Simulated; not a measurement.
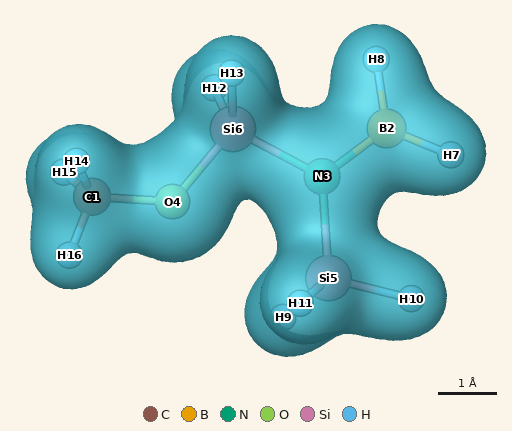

Figure. CH10BNOSi2 (SMILES BN([SiH3])[SiH2]OC). Isosurface of the total electron density at 0.2 e/Å³ (cyan), seen across its widest extent.

Geometry: r2SCAN-D4/def2-SVP.

These are results of isolated molecule in a Gaussian basis; Kohn-Sham density functional theory, functional PBE0, not measurements.

Input file:

```
crystal:
  periodic: [false, false, false]
  atoms:
    - symbol: C
      position_ang: [1.106629, -0.474126, -1.330193]
    - symbol: B
      position_ang: [-1.667879, 0.849543, 2.998062]
    - symbol: N
      position_ang: [-1.350472, 0.810993, 1.620517]
    - symbol: O
      position_ang: [0.144242, 0.068360, -0.454848]
    - symbol: Si
      position_ang: [-2.316258, 1.625789, 0.368841]
    - symbol: Si
      position_ang: [0.087162, -0.110174, 1.198048]
    - symbol: H
      position_ang: [-2.634519, 1.452786, 3.403680]
    - symbol: H
      position_ang: [-0.943486, 0.258898, 3.777157]
    - symbol: H
      position_ang: [-2.853021, 0.639107, -0.610634]
    - symbol: H
      position_ang: [-3.445481, 2.298923, 1.068855]
    - symbol: H
      position_ang: [-1.498840, 2.641154, -0.353543]
    - symbol: H
      position_ang: [-0.053169, -1.546359, 1.579757]
    - symbol: H
      position_ang: [1.307521, 0.456916, 1.843807]
    - symbol: H
      position_ang: [2.123378, -0.104920, -1.100903]
    - symbol: H
      position_ang: [1.119483, -1.579122, -1.291200]
    - symbol: H
      position_ang: [0.854837, -0.170084, -2.357289]
basis:
  gaussian: {orbitals: def2-SVPD}
hamiltonian: {xc: pbe0}
output: {forces: true, orbitals: {seedname: orbitals}}
```

Launched as:

```sh
dft run input.yaml --threads 2 --pin off --max-ram 5220MiB --events-out events.jsonl --progress --plain --runs-dir runs
```

What does this surface tell about the bonding?

Answer. At this value the surface is in one piece. It bridges the sampled C–O (1.41 Å), B–N (1.41 Å), Si–O (1.66 Å) and Si–N (1.76 Å) contacts, where the density stays above the isovalue. On the grid the lowest density along these lines, outside the cores, is 1.7 e/Å³ (C–O, 1.41 Å), 1.4 e/Å³ (B–N, 1.41 Å), 0.89 e/Å³ (Si–O, 1.66 Å) and 0.85 e/Å³ (Si–N, 1.76 Å).

The run behind this (16 atoms in its input) took 5.4 s on 2 threads of Intel Xeon 6975P-C (Granite Rapids). The host was shared, so the time is rough. The program was a development build.
